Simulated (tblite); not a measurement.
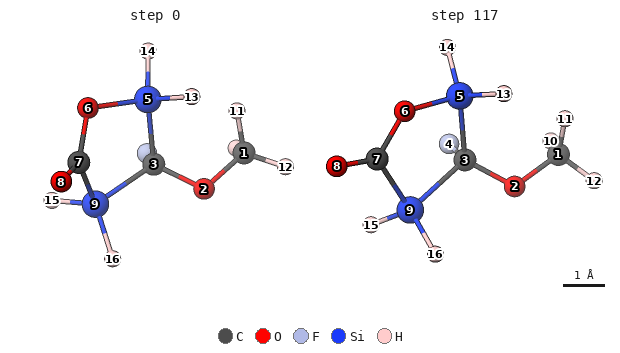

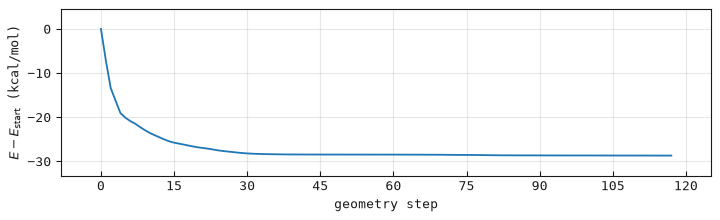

First and last geometry of a relaxation of C₃H₇FO₃Si₂, with the history of the run. The picture is a ball-and-stick view, seen at a tilt.

All numbers below come from GFN2-xTB geometry optimisation, gas phase in tblite. 

**What do the curves and the structures tell?**

It converged. The largest move after the best rigid fit is that of O8, 1.10 Å. Largest moves by element: O 1.10 Å, H 0.64 Å, C 0.34 Å, F 0.33 Å, Si 0.31 Å. Among the contacts that change: C7–Si9 1.829 → 1.934 Å, Si5–O6 1.734 → 1.640 Å, C3–Si5 1.864 → 1.943 Å, C7–O8 1.261 → 1.197 Å. Bond angles that change, for instance: Si5–O6–C7 111.5° → 125.0°, C1–O2–C3 106.4° → 115.5°, O2–C3–Si5 109.4° → 118.5°. Among other motions, torsion angles change about C7–Si9 by about 45°, O6–C7 by about 45°, Si5–O6 by about 30°. The energy falls by 28.7 kcal/mol in 117 geometry steps.

```csv
step,"E − E(0), kcal/mol"
0,0.00
1,-7.09
2,-13.37
3,-16.25
4,-19.07
5,-20.08
6,-20.85
7,-21.44
8,-22.20
9,-22.90
10,-23.53
16,-25.97
21,-26.97
27,-27.87
33,-28.32
38,-28.41
44,-28.44
49,-28.45
55,-28.45
61,-28.46
66,-28.47
72,-28.51
78,-28.56
83,-28.62
89,-28.63
94,-28.65
100,-28.65
106,-28.66
111,-28.67
117,-28.68
```

Cost: the GFN2-xTB geometry optimisation behind this (16 atoms in its input) took 0.95 s on one thread of Arm Neoverse V1, with a peak memory of 0.18 GiB. The host was shared with other jobs, which can slow a run.
